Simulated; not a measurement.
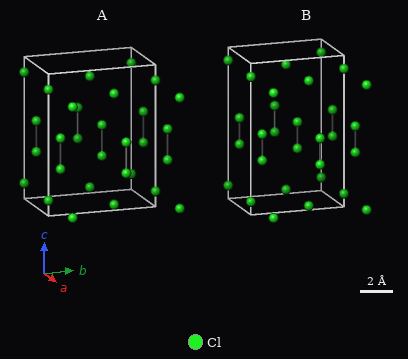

Two geometries of crystalline Cl (built on the O_69 type) (coarse preliminary run), drawn at one scale. One is the start of a relaxation, the other its converged end. Style: ball-and-stick. Shown: the conventional cell (4 times the calculation's cell), repeated 2 × 1 × 1 with one cell outlined, slightly off an axis. Lengths and directions refer to the drawn axes.

All numbers below come from DFT PBE, scalar-relativistic, plane waves, PAW. Settings: plane-wave cutoff 420 eV; k-point mesh 6 × 6 × 6; occupations gaussian; smearing width 0.1 eV; no spin polarisation; cell and atoms relaxed; force threshold 0.04 eV/Å; at most 70 steps.

**Which geometry has the lower energy?**

Structure A is the relaxed one. Case: O type (Fmmm, No. 69). The largest moves relative to the cell, 0.20 Å, are those of Cl atoms. The volume changes by +15.1 %, with a 4.344 → 4.636 Å (+6.7 %), b 6.193 → 7.127 Å (+15.1 %), c 9.829 → 9.213 Å (−6.3 %). Among the contacts that change: Cl–Cl 1.712 → 2.012 Å. The space group stays Fmmm (No. 69). After 6 accepted moves (7 points after the start) the energy has fallen by 694 meV per atom. The largest force component goes from 12 to 0.0093 eV/Å. The pressure goes from 16.56 to 0.04 GPa. The SCF was repeated once at an unchanged geometry on a basis and grid sized afresh for the cell, which shifted the energy by 1.1 meV per atom at most. The run took of the order of 40 core-seconds on a shared host.
